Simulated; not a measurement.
## Li$_{3}$: one change and its effect

System: Li$_{3}$, charge +1, multiplicity 5.
Method of run A: UKS r2SCAN/def2-TZVP.

The geometry: r2SCAN/def2-TZVP start. Text and figures count atoms from 1; the logs count them from 0 in places.

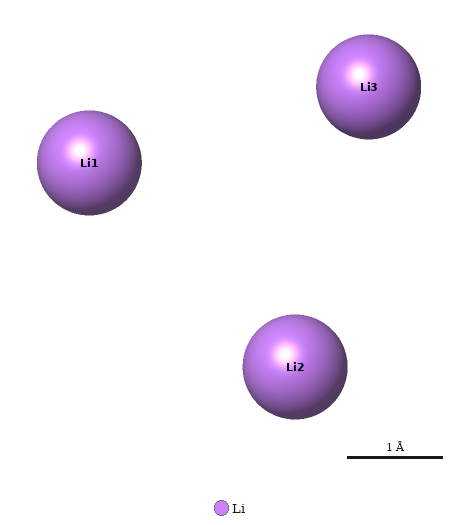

Fig. 1: The starting structure (ball-and-stick view, seen on its broad side; atoms are numbered from 1 in the order of the input).

Input, run A:
```yaml
crystal:
  periodic: [false, false, false]
  atoms:
    - {symbol: Li, position_ang: [1.707108, 0.182192, 0.393565]}
    - {symbol: Li, position_ang: [-0.478066, -0.747906, -1.521189]}
    - {symbol: Li, position_ang: [-1.229042, 0.565714, 1.127624]}
basis:
  gaussian: {orbitals: def2-TZVP}
total_charge: 1
magnetization: {spin_polarized: true, initial_magnetization: 4}
hamiltonian: {xc: r2scan}
scf: {omitted_lower_state_checks: [starts]}
output: {orbitals: {seedname: orbitals}}
relax: {f_tol: 0.02, max_steps: 100}
```

Command:
```bash
dft run in.yaml --threads 4 --pin off --events-out ev --progress --plain --max-ram 3916MiB
```

Hardware: 4 threads of Arm Neoverse V2, 23 GiB of memory available, shared host.

Output, shortened to warnings, some set-up lines, iterations and results (run A):
```
[...]
mean field evaluation 1: about -549.7467 eV, gradient 1.8e1 eV
mean field evaluation 2: about -534.6090 eV, gradient 4.3e1 eV
mean field evaluation 4: about -541.2305 eV, gradient 3.2e1 eV
mean field evaluation 8: about -552.4096 eV, gradient 4.5e-2 eV
relax step   1: F+E_penalty+E_count = -552.40968335 eV  Δ(F+E_penalty+E_count) = +0.000e0 eV  max|allowed force component| = 2.043e-1 eV/Å  Δτ_max = 0.0000 Å  (46 SCF iters, …
mean field evaluation 16: about -552.4374 eV, gradient 4.9e-2 eV
relax step   2: F+E_penalty+E_count = -552.43753413 eV  Δ(F+E_penalty+E_count) = -2.785e-2 eV  max|allowed force component| = 1.219e-1 eV/Å  Δτ_max = 0.0558 Å  (32 SCF iters, …
relax step   3: F+E_penalty+E_count = -552.45635142 eV  Δ(F+E_penalty+E_count) = -1.882e-2 eV  max|allowed force component| = 3.469e-2 eV/Å  Δτ_max = 0.0811 Å  (36 SCF iters, …
mean field evaluation 32: about -552.4597 eV, gradient 4.4e-1 eV
relax step   4: F+E_penalty+E_count = -552.45871511 eV  Δ(F+E_penalty+E_count) = -2.364e-3 eV  max|allowed force component| = 6.285e-3 eV/Å  Δτ_max = 0.0601 Å  (31 SCF iters, …
these checks for a lower state are left out or cut short: starts
387 factors; their error is unknown
mean field -552.45871511 eV, -20.3024833104 hartree, gradient 2.3e-5 eV, S^2 6.000871; 0 other end points of the search recorded, 0 dependent functions left out
the calculation of the forces begins
reference -552.45874177 eV, -20.3024842900 hartree; 6, 2 occupied and 36, 40 virtual orbitals, 387 factors
Total energy: -552.45874177 eV, -20.3024842900 hartree
Atom 0 at     1.894225     0.202180     0.436740 Å, force    -0.005801    -0.000621    -0.001341 eV/Å
Atom 1 at    -0.529626    -0.831427    -1.691038 Å, force     0.001312     0.003095     0.006285 eV/Å
Atom 2 at    -1.364600     0.629247     1.254298 Å, force     0.004489    -0.002474    -0.004944 eV/Å
Dipole moment:    -0.001627    -0.000176    -0.000379 e Å
Checks for a lower state left out: starts
```

Run B used a changed input.

The two runs side by side:

| quantity | run A | run B |
| --- | --- | --- |
| outcome | converged | converged |
| total energy (hartree) | −20.302484 | −22.310312 |
| HOMO (eV) | −7.99 | −7.24 |
| LUMO (eV) | −64.11 | −4.87 |
| ⟨S²⟩ | 6.001 | 2.000 |
| largest force (eV/Å) | 0.007 | 0.000 |
| basis functions | 42 | 42 |
| wall time (shared host) | 2.4 s | 7.5 s |

What was changed in the input?

The change (lines with − go, lines with + come):
```diff
-magnetization: {spin_polarized: true, initial_magnetization: 4}
+magnetization: {spin_polarized: true, initial_magnetization: 2}
```

With the same method and basis, run B lies 1259.9 kcal/mol lower. The HOMO goes from −7.99 to −7.24 eV. The LUMO goes from −64.11 to −4.87 eV. Where the LUMO lies below the HOMO, the two belong to different spins, or the levels aren't filled from the bottom. On the same kind of shared host run B took about 3.2 times as long.

Output, shortened to warnings, some set-up lines, iterations and results (run B):
```
[...]
mean field evaluation 1: about -606.2607 eV, gradient 2.1e0 eV
mean field evaluation 2: about -606.2842 eV, gradient 3.3e-1 eV
mean field evaluation 4: about -606.2815 eV, gradient 5.6e-2 eV
mean field evaluation 8: about -606.2821 eV, gradient 3.5e-2 eV
mean field evaluation 16: about -606.2834 eV, gradient 1.6e-2 eV
[... 14 lines ...]
mean field evaluation 128: about -607.0912 eV, gradient 2.4e-5 eV
relax step  12: F+E_penalty+E_count = -607.09117264 eV  Δ(F+E_penalty+E_count) = -8.331e-3 eV  max|allowed force component| = 1.966e-2 eV/Å  Δτ_max = 0.1930 Å  (24 SCF iters, …
relax step  13: F+E_penalty+E_count = -607.09374133 eV  Δ(F+E_penalty+E_count) = -2.569e-3 eV  max|allowed force component| = 2.076e-2 eV/Å  Δτ_max = 0.1767 Å  (23 SCF iters, …
relax step  14: F+E_penalty+E_count = -607.09415022 eV  Δ(F+E_penalty+E_count) = -4.089e-4 eV  max|allowed force component| = 1.387e-2 eV/Å  Δτ_max = 0.0115 Å  (22 SCF iters, …
relax step  15: F+E_penalty+E_count = -607.09447113 eV  Δ(F+E_penalty+E_count) = -3.209e-4 eV  max|allowed force component| = 4.490e-4 eV/Å  Δτ_max = 0.0229 Å  (22 SCF iters, …
these checks for a lower state are left out or cut short: starts
387 factors; their error is unknown
mean field -607.09447113 eV, -22.3103103106 hartree, gradient 1.6e-5 eV, S^2 2.000030; 0 other end points of the search recorded, 0 dependent functions left out
the calculation of the forces begins
reference -607.09452251 eV, -22.3103121986 hartree; 5, 3 occupied and 37, 39 virtual orbitals, 387 factors
Total energy: -607.09452251 eV, -22.3103121986 hartree
Atom 0 at     3.100722    -0.404787    -0.774734 Å, force     0.000429    -0.000070    -0.000137 eV/Å
Atom 1 at    -0.000156    -0.000247    -0.000502 Å, force     0.000020     0.000026     0.000054 eV/Å
Atom 2 at    -3.100566     0.405033     0.775236 Å, force    -0.000449     0.000044     0.000083 eV/Å
Dipole moment:     0.000063     0.000098     0.000199 e Å
Checks for a lower state left out: starts
```
